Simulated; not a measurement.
# Where Cs sits on Ni(100)

Cs atoms on one face of a Ni(100) slab of four planes, one for every nine atoms of the outermost plane. The atoms were relaxed with PBE. Deeper planes are drawn paler.

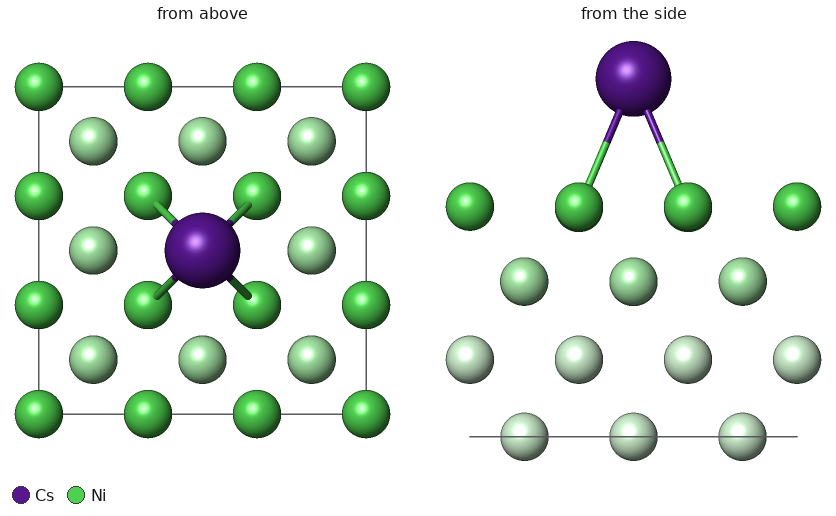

Each Cs sits in a hollow between four atoms, 2.93 Å above the outermost plane of Ni, with Cs–Ni distances of 3.43 Å. Whether another site would be lower in energy isn't told by this run.

Measured cost: 50 min on 4 threads of Arm Neoverse V1, shared host (relaxation of atoms, PBE, spin-polarised, CsNi36, 37 atoms, k-mesh 4×4×1, cutoff 420 eV).
